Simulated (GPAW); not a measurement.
# P K-edge XANES of B vacancy in BP monolayer, part 2 of 2

What would an atomic-resolution core-loss or X-ray measurement see at and around this defect? System: B vacancy in BP monolayer.

GPAW 26.7.0; X-ray absorption from dipole matrix elements to empty bands, plane-wave PAW PBE.

So far. Step 3 (Ground state of the crystal): The mesh shows no gap, so the system is treated as a metal and the core electron is put at the Fermi level (neutral cell).

### Step 5. Spectrum with XCH, P atom 13

The holes are 8.5 Å apart. In GPAW the data set carries the hole's charge, so charge=0 means a charged cell and charge=-1 a neutral one. The excited electron is kept in the cell, where it fills the lowest empty states and screens the hole. After the field has converged, empty bands are computed with the density fixed and the dipole matrix elements are summed.

The absorber has 3 B at 1.88 Å (trigonal planar).

xas.py

```python
import numpy as np
from ase import Atoms
from ase.parallel import parprint, paropen
from gpaw import GPAW, PW, FermiDirac, Mixer, MixerDif, setup_paths
from gpaw.test import gen
setup_paths.insert(0, '.')
gen('P', name='fch1s', xcname='PBE', corehole=(1, 0, 1), write_xml=True)
from gpaw.mpi import world
world.barrier()

atoms = Atoms('B6P7',
    cell=[[-8.025, 2.77994155, 0],
     [1.605, -8.33982464, 0],
     [0, 0, 10.4]],
    scaled_positions=[[0.4201484, 0.1357188, 0.4849045],
     [0.8611738, 0.2855739, 0.5038782],
     [0.2785931, 0.425004, 0.5101532],
     [0.7153412, 0.5738158, 0.5043852],
     [0.1472797, 0.7252478, 0.485335],
     [0.5794726, 0.8549211, 0.5002412],
     [0.772739, 0.8148026, 0.5407348],
     [0.1787175, 0.9541446, 0.4382601],
     [0.6166992, 0.0932175, 0.5005171],
     [0.044127, 0.2319519, 0.5469514],
     [0.4736295, 0.3794851, 0.5000367],
     [0.9075604, 0.524983, 0.4898068],
     [0.334384, 0.668595, 0.4977765]],
    magmoms=[0.0, 0.0, 0.0, 0.0, 0.0, 0.0, 0.3, 0.3, 0.0, 0.3, 0.0, 0.0, 0.0],
    pbc=True)
atoms.calc = calc = GPAW(legacy_gpaw=True, mode=PW(400), xc='PBE', setups={12: 'fch1s'},
    kpts={'size': (3, 3, 1), 'gamma': True}, occupations=FermiDirac(0.1),
    charge=-1, mixer=MixerDif(0.05, 8, 50), maxiter=150,
    convergence={'density': 0.0001}, txt='scf.txt')
energy = atoms.get_potential_energy() + calc.get_reference_energy()
ef = calc.get_fermi_level()
out = dict(energy=energy, fermi=ef, forces=atoms.get_forces().tolist(), magmoms=atoms.get_magnetic_moments().tolist())
parprint(f'all-electron energy {energy:.4f} eV, Fermi level {ef:.4f} eV')
ev = np.array([[calc.get_eigenvalues(k, s) for k in range(len(calc.get_ibz_k_points()))] for s in range(calc.get_number_of_spins())])
out['homo'], out['lumo'], out['counts'] = ev[ev < ef].max(), ev[ev > ef].min(), sorted(set((ev < ef).sum((0, 2)).tolist()))
out['filled'] = (ev[:, 0] < ef).sum(1).tolist()

from ase.units import Ha
from gpaw.xas import dipole_matrix_elements
nb = int(calc.get_number_of_electrons() / 2) + 182
top, nb = nb, nb + 8 + nb // 12
nscf = calc.fixed_density(kpts={'size': (4, 4, 1), 'gamma': True}, nbands=nb,
    convergence={'bands': top, 'eigenstates': 1e-5}, maxiter=60, txt='nscf.txt')
cell = atoms.cell.array
ops = [cell.T @ U.T @ np.linalg.inv(cell.T) for U in nscf.wfs.kd.symmetry.op_scc]
E = np.arange(-6, 28, 0.1)
fwhm = np.interp(E, [4, 25], [0.9, 3.5])
Y, X, zero, highest = 0, 0, 1e9, 1e9
for spin in range(nscf.get_number_of_spins()):
    wfs = nscf.wfs
    A = dipole_matrix_elements(wfs.setups[12])
    eps = np.zeros((wfs.kd.nibzkpts, nb))
    d = np.zeros((3, A.shape[1], wfs.kd.nibzkpts, nb), complex)
    for kpt in wfs.kpt_u:
        if kpt.s == spin and 12 in kpt.P_ani:
            eps[kpt.k] = kpt.eps_n * Ha
            d[:, :, kpt.k] = (kpt.weight * wfs.nspins / 2) ** 0.5 * np.inner(A, kpt.P_ani[12])
    world.sum(eps)
    world.sum(d)
    T = np.einsum('amkn,bmkn->abkn', d, d.conj()).real
    T = sum(np.einsum('ai,ijkn,bj->abkn', R, T, R) for R in ops) / len(ops)
    empty = eps > ef
    zero, highest = min(zero, eps[empty].min()), min(highest, eps[:, top - 1].min())
    lines = [(eps, T, empty)] if spin == 0 else lines + [(eps, T, empty)]
for eps, T, empty in lines:
    f = np.einsum('aakn->akn', T).reshape(3, -1)
    x = eps.ravel() - zero
    w = np.interp(x, E, fwhm) / 2.35482
    g = np.exp(-0.5 * ((E[:, None] - x) / w) ** 2) / (w * (2 * np.pi) ** 0.5)
    Y = Y + (f * empty.ravel()) @ g.T
    X = X + (f * ~empty.ravel()) @ g.T
out.update(E=E.round(2).tolist(), xas=Y.tolist(), xes=X.tolist(), zero=zero, valid=highest - zero, nk=len(eps), nb=nb)
for i in range(0, len(E), 10):
    parprint(f'{E[i]:7.2f}', *(f'{v:10.3e}' for v in Y[:, i]))
import json
with paropen('out.json', 'w') as f:
    json.dump(out, f)
```

Started as:

```console
> OMP_NUM_THREADS=1 mpirun -n 4 gpaw python xas.py
```

Numbers of over 12 decimals in the logs are rounded to 6 here.

What it wrote:

```text
Input parameters:
  charge: -1
  convergence: {density: 0.0001}
  kpts: {gamma: True,
         size: (3, 3, 1)}
  maxiter: 150
  mixer: {backend: pulay,
          beta: 0.05,
          method: difference,
          nmaxold: 8,
          weight: 50}
  mode: {ecut: 400.0,
         name: pw}
  occupations: {fixmagmom: False,
                name: fermi-dirac,
                width: 0.1}
  setups: {12: fch1s}
  xc: PBE

Initialize ...

[... PAW data sets ...]

Reference energy: -66971.305129  # eV

Spin-polarized calculation.
Initial magnetic moment: 0.900000

[... convergence settings ...]
Symmetries present (total): 1
  [... symmetry matrices ...]

9 k-points: 3 x 3 x 1 Monkhorst-Pack grid
5 k-points in the irreducible part of the Brillouin zone
       k-points in crystal coordinates                weights
   0:     0.00000000    0.00000000    0.00000000          1/9
   1:     0.00000000    0.33333333    0.00000000          2/9
   2:     0.33333333   -0.33333333    0.00000000          2/9
   3:     0.33333333    0.00000000    0.00000000          2/9
   4:     0.33333333    0.33333333    0.00000000          2/9

Wave functions: Plane wave expansion
  Cutoff energy: 400.000 eV
  Number of coefficients (min, max): 11766, 11788
  Pulay-stress correction: 0.000000 eV/Ang^3 (de/decut=0.000000)
  Using FFTW library
  Wavefunction extrapolation:
    Improved wavefunction reuse through dual PAW basis

Occupation numbers: Fermi-Dirac:
  width: 0.1000  # eV

Eigensolver
   Davidson(niter=2)

Densities:
  Coarse grid: 40*40*48 grid
  Fine grid: 80*80*96 grid
  Total Charge: 0.000000

Density mixing:
  Method: difference
  Backend: pulay
  Linear mixing parameter: 0.05
  old densities: 8
  Width of damping distribution: 1.1
  Damping of long wavelength oscillations: 50

[... Hamiltonian set-up ...]
Number of atoms: 13
Number of atomic orbitals: 52
Number of bands in calculation: 37
Number of valence electrons: 54
Bands to converge: occupied

... initialized

Initializing position-dependent things.

Density initialized from atomic densities
Creating initial wave functions:
  37 bands from LCAO basis set

                 P
            B       B      P
           P       P  B
             PB
                B    P
                        B
                       P

Atomic positions and initial magnetic moments

Positions:
   0 B     -3.153862    0.036117    5.043007    ( 0.0000,  0.0000,  0.0000)
   1 B     -6.452574    0.012377    5.240333    ( 0.0000,  0.0000,  0.0000)
   2 B     -1.553578   -2.769986    5.305593    ( 0.0000,  0.0000,  0.0000)
   3 B     -4.819639   -2.796916    5.245606    ( 0.0000,  0.0000,  0.0000)
   4 B     -0.017897   -5.639011    5.047484    ( 0.0000,  0.0000,  0.0000)
   5 B     -3.278119   -5.518992    5.202508    ( 0.0000,  0.0000,  0.0000)
   6 P     -4.893472   -4.647142    5.623642    ( 0.0000,  0.0000,  0.3000)
[...]
10 P     -3.191803   -1.848177    5.200382    ( 0.0000,  0.0000,  0.0000)
  11 P     -6.440574   -1.855301    5.093991    ( 0.0000,  0.0000,  0.0000)
  12 P     -1.610337   -4.646397    5.176876    ( 0.0000,  0.0000,  0.0000)

Unit cell:
           periodic     x           y           z      points  spacing
  1. axis:    yes   -8.025000    2.779942    0.000000    40     0.1839
  2. axis:    yes    1.605000   -8.339825    0.000000    40     0.1839
  3. axis:    yes    0.000000    0.000000   10.400000    48     0.2167

  Lengths:   8.492862   8.492862  10.400000
  Angles:   90.000000  90.000000 120.000000

Effective grid spacing dv^(1/3) = 0.2038

iter:   1  -108.215205                   +0.9145
iter:   2  -106.313030   -0.82  -0.72    +0.3388
iter:   3  -102.233243   -0.96  -0.77    -0.0044
iter:   4  -101.942320   -1.94  -0.98    -0.0021
iter:   5  -101.592504   -1.60  -1.06    -0.0064
iter:   6  -101.575921   -2.15  -1.42    -0.0166
iter:   7  -101.546697   -2.50  -1.47    -0.0329
iter:   8  -101.544906   -2.70  -1.90    -0.0421
iter:   9  -101.532479c  -3.48  -1.89    -0.0458
iter:  10  -101.517331   -3.47  -1.98    -0.0517
iter:  11  -101.514678c  -3.91  -2.28    -0.0527
iter:  12  -101.514836c  -4.29  -2.76    -0.0527
iter:  13  -101.514548c  -5.15  -2.82    -0.0526
iter:  14  -101.514353c  -5.39  -3.01    -0.0527
iter:  15  -101.514350c  -6.32  -3.31    -0.0527
iter:  16  -101.514344c  -5.94  -3.38    -0.0530
iter:  17  -101.514347c  -6.46  -3.65    -0.0533
iter:  18  -101.514318c  -6.61  -3.73    -0.0536
iter:  19  -101.514312c  -7.70c -3.99    -0.0538
iter:  20  -101.514318c  -7.60c -4.07c   -0.0538

Converged after 20 iterations.

Dipole moment: (5.930938, -6.804265, -0.026654) |e|*Ang

Total magnetic moment: (0.000000, 0.000000, -0.053817)
Local magnetic moments:
   0 B  ( 0.000000,  0.000000,  0.000147)
   1 B  ( 0.000000,  0.000000,  0.000415)
   2 B  ( 0.000000,  0.000000,  0.002402)
   3 B  ( 0.000000,  0.000000,  0.000020)
   4 B  ( 0.000000,  0.000000,  0.002691)
   5 B  ( 0.000000,  0.000000,  0.002572)
   6 P  ( 0.000000,  0.000000, -0.007052)
   7 P  ( 0.000000,  0.000000, -0.001990)
   8 P  ( 0.000000,  0.000000, -0.000813)
   9 P  ( 0.000000,  0.000000, -0.007484)
  10 P  ( 0.000000,  0.000000, -0.001407)
  11 P  ( 0.000000,  0.000000, -0.000976)
  12 P  ( 0.000000,  0.000000, -0.051673)

Energy contributions relative to reference atoms: (reference = -66971.305129)

Kinetic:        +73.551629
Potential:      -76.748214
External:        +0.000000
XC:             -97.960041
Entropy (-ST):   -0.142514
Local:           -0.286436
SIC:             +0.000000
--------------------------
Free energy:   -101.585575
Extrapolated:  -101.514318

Spin contamination: 0.252148 electrons
Showing only first 2 kpts
                      Up                     Down
 Kpt  Band  Eigenvalues  Occupancy  Eigenvalues  Occupancy
  0    25     -3.14992    0.99999     -3.15950    0.99999
  0    26     -1.96992    0.38302     -2.00009    0.45633
  0    27     -1.57110    0.01137     -1.59843    0.01490
  0    28      0.24710    0.00000      0.21334    0.00000

  1    25     -2.77673    0.99950     -2.78596    0.99954
  1    26     -2.33509    0.95988     -2.36445    0.96978
  1    27     -1.61950    0.01833     -1.64057    0.02253
  1    28     -0.63272    0.00000     -0.64317    0.00000

Fermi level: -2.01760

No gap
No difference between direct/indirect transitions

Forces in eV/Ang:
  0 B     0.13263    0.11970   -0.07627
  1 B    -0.10878   -0.15801    0.03693
  2 B     0.23912   -0.17059    0.15665
  3 B     0.42787   -0.21162    0.07839
  4 B     0.05212    0.05688   -0.22116
  5 B     0.17789    0.02298    0.18366
  6 P    -0.00175    0.18324   -0.14443
[...]
10 P    -0.11469   -0.05849   -0.08683
 11 P    -0.13914    0.11067   -0.02100
 12 P    -0.09649   -0.07215   -0.10973
Scalar-relativistic atomic PBE calculation for P (Phosphorus, Z=15)
Core hole in 1s state (1s occupation: 1.0)
450 radial gridpoints.
|------------------------------------------------|
|------------------------------------------------|
[... the atom generator's iteration count ...]

Energy contributions:
-------------------------
Kinetic:     +262.827971
XC:           -18.802338
Potential:   -506.301350
-------------------------
Total:       -262.275717

state      eigenvalue         ekin         rmax
-----------------------------------------------
1s^1.0 :   -82.638549   110.566952        0.067
2s^2.0 :    -7.880838    17.711957        0.400
2p^6.0 :    -6.208215    17.410471        0.328
3s^2.0 :    -0.985623     2.830847        1.423
3p^3.0 :    -0.622564     2.237529        1.549
-----------------------------------------------
(units: Bohr and Hartree)

Generating PAW setup
Kinetic energy of the core from tauc = 251.042791
Cutoffs:
rc(s)=1.800
rc(p)=1.800
rc(d)=1.800
rc(vbar)=1.620
rc(comp)=1.800
rc(nct)=1.800

Kinetic energy of the core states: 250.453690
Charge: 1.0
Core electrons: 9.0
Valence electrons: 5.0
Pseudo-core charge: 0.080239
Shape function alpha=3.086
Pseudo-electron charge 5.484265
state    eigenvalue         norm
--------------------------------
3s(2) :    -0.985623     1.194581
*s    :     0.014377
3p(3) :    -0.622564     1.004954
*p    :     0.377436
*d    :     0.000000
--------------------------------

Diagonalizing with gridspacing h=0.050

state   all-electron     PAW
-------------------------------
3s:      -0.985623    -0.986051
3p:      -0.622564    -0.622827
*d:                   -0.149877
*f:                   -0.018076
-------------------------------
all-electron energy -67072.8194 eV, Fermi level -2.0176 eV
  -6.00  3.782e-61  1.131e-60  1.994e-61
  -5.00  9.136e-45  2.712e-44  5.064e-45
  -4.00  2.438e-31  7.093e-31  1.479e-31
  -3.00  7.481e-21  2.062e-20  5.272e-21
  -2.00  2.902e-13  6.974e-13  2.507e-13
  -1.00  1.725e-08  3.052e-08  1.797e-08
  -0.00  2.034e-06  2.115e-06  2.280e-06
[...]
25.00  3.158e-06  3.262e-06  4.665e-06
  26.00  2.428e-06  2.554e-06  3.330e-06
  27.00  1.518e-06  1.613e-06  1.906e-06
```

Wall time 9.2 min (4 MPI ranks of Arm Neoverse V1, shared host); peak memory 0.63 GiB.

The P K spectrum, P atom 13, excited-electron core hole (neutral cell) (energy from the lowest empty level; intensity scaled to a mean of 1 over the first 20 eV):

```csv
E (eV),isotropic,ε ∥ x,ε ∥ y,ε ∥ z
-2.0,0.00,0.00,0.00,0.00
-0.5,0.06,0.05,0.07,0.06
1.0,0.31,0.07,0.05,0.82
2.5,0.42,0.11,0.10,1.06
4.0,1.49,1.76,1.64,1.08
5.5,1.19,1.23,1.34,0.98
7.0,1.10,1.34,1.31,0.64
8.5,1.22,1.71,1.62,0.33
10.0,1.10,1.22,1.49,0.60
11.5,0.86,0.93,0.87,0.79
13.0,0.95,1.02,0.88,0.94
14.5,1.05,1.18,1.14,0.82
16.0,1.14,1.37,1.42,0.64
17.5,1.19,1.44,1.47,0.66
19.0,1.07,1.22,1.16,0.82
20.5,0.92,0.93,0.89,0.94
22.0,0.76,0.68,0.70,0.91
```

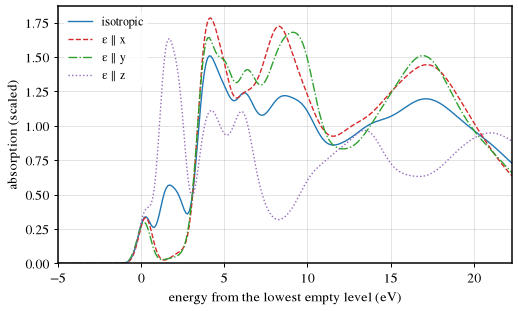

The P K edge, P atom 13, excited-electron core hole (neutral cell): main maxima at 4.1, 6.2 and 8.6 eV.

Main maxima below 21 eV (height): 0.3 eV (0.34), 1.7 eV (0.57), 4.1 eV (1.51), 6.2 eV (1.24), 8.6 eV (1.22) and 17.1 eV (1.20). A K edge sees empty p states on the absorber.

The total-energy difference is 2138.79 eV. The functional leaves an error of a few eV in such absolute values.

### Step 6. Runs not followed above

These runs aren't followed: redraws of a spectrum that repeat one shown, runs with a planted fault or a state judged unsound, or a program's part that gave no sound spectrum.

| program | step | status | elapsed |
| --- | --- | --- | --- |
| GPAW | spectrum with XCH | converged | 9.3 min |

### Step 7. Results

```json
{"absorber and edge": "P K, atom 13 of the ground-state input (counted from 1)", "surroundings": "3 B at 1.88 Å (trigonal planar)", "highest intensity below 16 eV": "4.1 eV above the zero, height 1.51", "photon energy of the zero (spin-polarised hole, raw)": "2138.8 eV (uncertain by a few eV)"}
```

The P K edge of atom 13, with 3 B at 1.88 Å (trigonal planar), has its highest intensity of the first 16 eV at 4.1 eV above the zero, near 2143 eV in photon energy (uncertain by a few eV), 1.5 times the mean level of the first 20 eV (Gaussian full width 0.9 eV up to 4 eV, rising linearly to 3.5 eV at 25 eV). At the P K edge of atom 13 polarisation matters most near 1.7 eV, where the curves differ by 1.6 on this scale. The hole lies in one spin channel, while the script sums the empty states of both and takes the lower zero; where the two channels are split, this blurs and shifts the curve. The cell shows no gap over 0.35 eV; the host's own band filling, the defect's levels or the functional may be the cause. The first peak sits at the Fermi energy, where the partly filled level is cut, so its height is uncertain. Some eV above the zero the states pass the vacuum level, and features normal to the sheet may then be states of the box. In so small a cell the defects form an ordered array, and no site is far from one.

[Banner, clock and machine lines of the logs are left out without a mark of their own.]

[Logs are printed without paths, hosts, clocks, repeated set-up lines and the standing remarks that a program may print on its own settings, such as how far it seeks lower states.]

[Hosts, paths, dates, database ids (printed as entryN), source tags and the programs' standing remarks are cut or masked in the printed files.]

[Lists of maxima count a maximum above −3 eV only where it reaches 4 % of the highest in the window and stands out from its surroundings by 2 % of it (1.5 % where it reaches 55 %); shoulders and weaker maxima are passed over, and of the rest the first, up to two pre-edge ones and the few strongest are named.]
